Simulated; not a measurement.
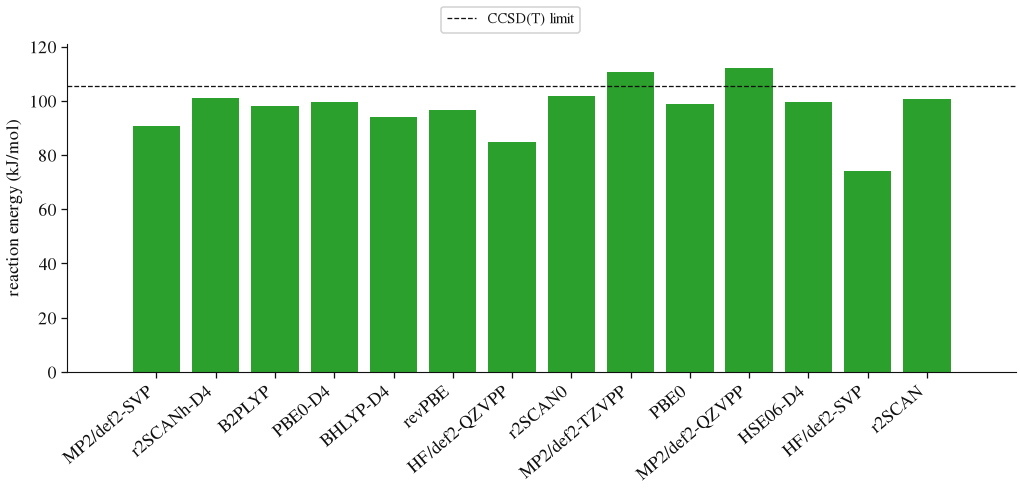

Electronic reaction energy of CH₄BrFGe ([CH3][GeH]([F])[Br]) + CH₅FOSi (C[SiH](O)F) → C₂H₇FOSi (CO[SiH](C)F) + GeH₂BrF ([F][GeH2][Br]) (SMILES in brackets) at several levels (functionals in def2-TZVPP unless a basis is named), isolated molecules at PBE0-D4 triple-zeta geometries, minima by their frequencies, no zero-point or thermal terms. The line is frozen-core CCSD(T) at the basis limit (MP2 extrapolated from triple and quadruple zeta, plus CCSD(T) less MP2 in a smaller set). B2PLYP holds a correlation term that converges slowly with the basis, so part of the distance to the limit is basis error. No dispersion term is added to B2PLYP, revPBE, r2SCAN0, PBE0 and r2SCAN. The distance of MP2/def2-SVP, MP2/def2-TZVPP, MP2/def2-QZVPP and HF/def2-SVP to the limit includes basis error.

Which level comes closest to the line (CCSD(T) limit), and which misses most?

Answer. Closest r2SCAN0 (101.7 kJ/mol), against 105.5 kJ/mol; farthest HF/def2-SVP (74.2 kJ/mol).

Give the values.

Answer.
```
         level  kJ/mol  less CCSD(T) limit
  MP2/def2-SVP    90.6               −14.9
    r2SCANh-D4   101.1                −4.3
        B2PLYP    98.2                −7.3
       PBE0-D4    99.4                −6.0
      BHLYP-D4    93.9               −11.6
        revPBE    96.6                −8.9
 HF/def2-QZVPP    84.8               −20.7
       r2SCAN0   101.7                −3.8
MP2/def2-TZVPP   110.5                 5.0
          PBE0    99.0                −6.5
MP2/def2-QZVPP   111.9                 6.4
      HSE06-D4    99.5                −6.0
   HF/def2-SVP    74.2               −31.3
        r2SCAN   100.7                −4.8
 CCSD(T) limit   105.5                 0.0
```

Known limits of this run: no scalar relativity up to krypton; outer-core shells are correlated without core-valence functions, which makes the correlated values less sure; one conformer of each flexible molecule.
